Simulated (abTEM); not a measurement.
# How TlFeCl₃ diffracts electrons along [001]

TlFeCl₃ (space group P6₃/mmc, No. 194), a = 7.121 Å and c = 5.786 Å. A parallel beam of 100 keV electrons enters along [001]; the intensities behind ever thicker crystals come from a multislice simulation (abTEM), averaged over 3 snapshots of vibrating atoms. Each diffracted beam stands for itself alone; its equivalents by symmetry are as strong.

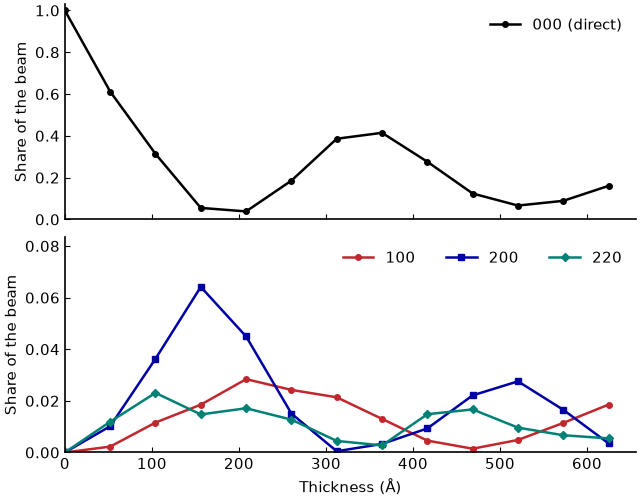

The direct beam falls to 4 % near 208 Å and is back at 41 % near 364 Å. This swing comes from repeated scattering: what leaves the direct beam returns to it further down. The strongest diffracted beam, 200, reaches 6.4 % at 156 Å. The potential includes the change by bonding. With free atoms instead, the largest difference among the thicknesses shown is on 000 at 312 Å: 43.7 instead of 38.6 %. The points lie 52 Å apart, so quicker swings would not show. Whether TlFeCl₃ takes this structure at room conditions isn't tested here.

The run (abTEM, diffraction pattern, TlFeCl3) took 4.4 min on 1 thread of Arm Neoverse V1, shared host.
